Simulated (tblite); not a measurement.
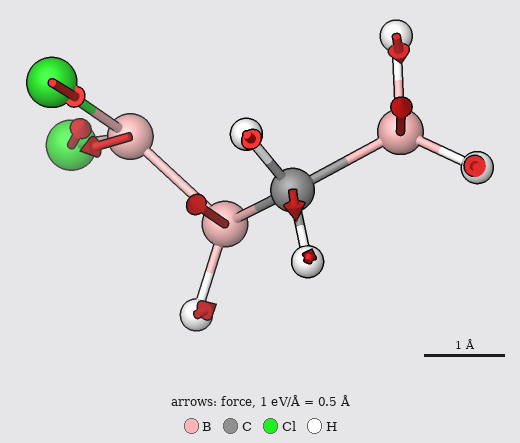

Starting geometry of CH₅B₃Cl₂ with the computed forces as red arrows. Style: ball-and-stick. Shown at a tilt.

These are results of GFN2-xTB geometry optimisation, gas phase in tblite 0.8.0, not measurements. 

Is this structure relaxed? If not, where do the atoms go?

Answer. It isn't relaxed: the largest force vector, on B atoms, is 2.40 eV/Å. The final displacements follow the starting forces only in part (cosine between the two patterns 0.37). A Cl atom moves most after the best rigid fit: 1.39 Å. Largest moves by element: Cl 1.39 Å, H 1.10 Å, B 0.51 Å, C 0.33 Å. Near-neighbour distances that change, for instance: B–Cl 1.845 → 1.730 Å, B–C 1.610 → 1.574 Å, B–H 1.199 → 1.168 Å, C–H 1.111 → 1.088 Å. Bond angles that change, for instance: B–B–Cl 115.8° → 124.4°, C–B–B 113.4° → 121.9°, B–B–H 114.4° → 121.4°. The energy falls by 1.173 eV in 123 geometry steps.

The GFN2-xTB geometry optimisation behind this (11 atoms in its input) took 0.61 s of wall time on one thread of Arm Neoverse V2, with a peak memory of 0.18 GiB. The host was shared with other jobs.
